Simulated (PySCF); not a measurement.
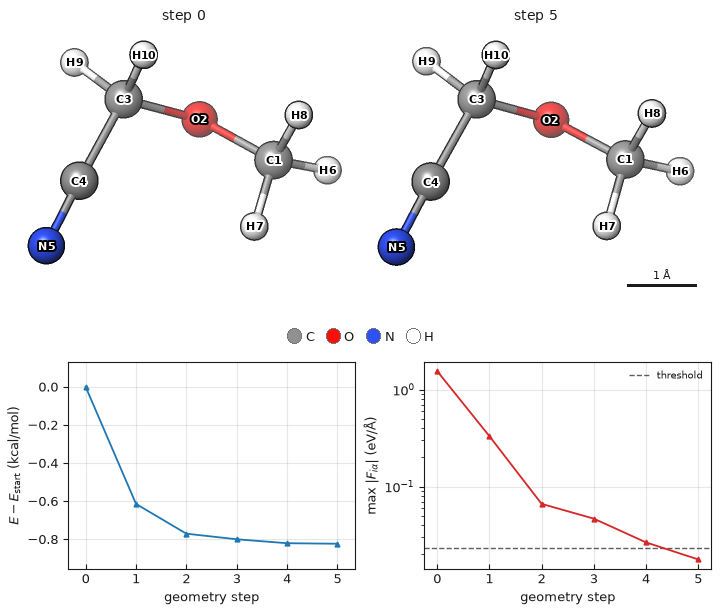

First and last geometry of a relaxation of C3H5NO, with the history of the run. The picture is a ball-and-stick view, seen at a tilt.

The start comes from GFN2-xTB.

The calculation used PySCF, PBE0-D3(BJ)/def2-SVP geometry optimisation, gas phase. 

What do the curves and the structures tell?

Answer. It converged. Over 5 geometry steps the energy falls by 0.82 kcal/mol. Largest force component: 1.6 eV/Å at the start, 0.018 eV/Å at the end. N5 moves most after the best rigid fit: 0.035 Å. By element the largest moves are N 0.035 Å, H 0.030 Å, C 0.017 Å, O 0.009 Å. Among the contacts that change: C3–C4 1.454 → 1.476 Å, O2–C3 1.407 → 1.386 Å, C4–N5 1.143 → 1.157 Å, C1–H7 1.096 → 1.106 Å. The run took of the order of 16 core-seconds on a shared host.
